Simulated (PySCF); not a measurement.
## Electronic structure of C₂H₈OSi in real space

Input file:

```
{"job": {"kind": "nmr", "xc": "PBE0", "basis": "pcSseg-1", "pop": false}, "charge": 0, "multiplicity": 1}
O      1.328100     0.779200     0.880000
C      1.035800    -0.560000     0.546400
C     -0.013200    -0.641500    -0.553700
Si    -1.402300     0.617800    -0.200200
H      1.675300     1.217500     0.095500
H      1.955900    -1.095400     0.266900
H      0.650100    -1.004300     1.466800
H     -0.398300    -1.658600    -0.612400
H      0.451900    -0.425600    -1.518300
H     -2.531000     0.278600    -1.073100
H     -0.952000     1.972600    -0.525100
H     -1.799100     0.519000     1.201100
```

Launched as:

```sh
OMP_NUM_THREADS=1 python probes_run.py task.json out
```

Geometry: GFN2-xTB, NEB image 0 of 0 to 8.

Level of theory: PySCF, PBE0/pcSseg-1, SCF density, gas phase, non-relativistic.

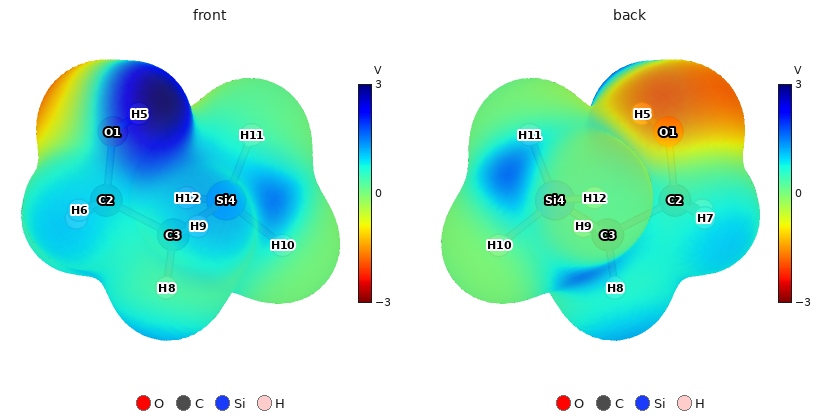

Figure 1. The electrostatic potential painted on the density surface at 0.004 e/bohr³, seen from the front and from behind; red is negative and blue positive.

**Which sites attract a positive test charge, and which a negative one?**

A positive charge is drawn to the negative regions and a negative charge to the positive ones. The most negative region (about −1.9 V) lies over O1, the most positive (about +2.9 V) over H5. O1 is a likely acceptor of a hydrogen bond.

**How polar is the molecule by this calculation?**

Its dipole moment is 1.85 D.

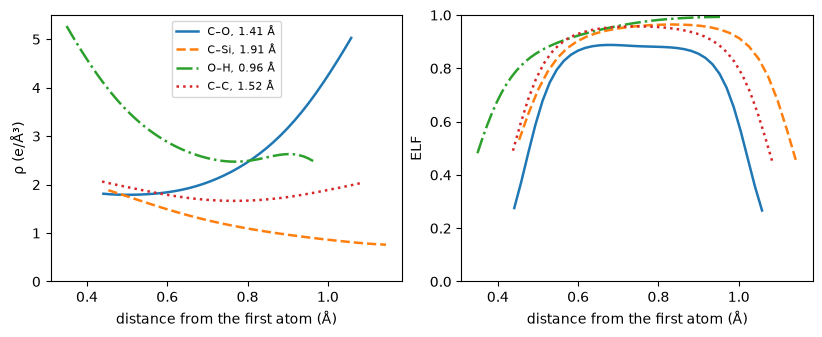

Figure 2. Electron density and ELF along straight lines between neighbouring atoms. The curves leave out the atomic cores.

**What can be read from the curves?**

C–O (1.41 Å): ρ at the midpoint is about 2.1 e/Å³, with its minimum of 1.8 e/Å³ about 0.5 Å from C; the ELF peaks at about 0.90 between the atoms: a shared but strongly polarised pair.
C–Si (1.91 Å): the density is about 0.91 e/Å³ at the midpoint; the ELF peaks at about 0.95 between the atoms; localised, covalent bonding.
O–H (0.96 Å): the density is about 3.7 e/Å³ at the midpoint; the ELF climbs to about 1 towards the hydrogen, as it does in any bond to H (a covalent bond by its length).
C–C (1.52 Å): ρ is about 1.7 e/Å³ halfway; the ELF peaks at about 0.95 between the atoms, as expected for a covalent bond.

The PBE0/pcSseg-1 NMR shielding run behind this (12 atoms in its input) took 5.7 s of wall time on one thread of AMD EPYC 9R45, with a peak memory of 0.54 GiB. The host was shared with other jobs.
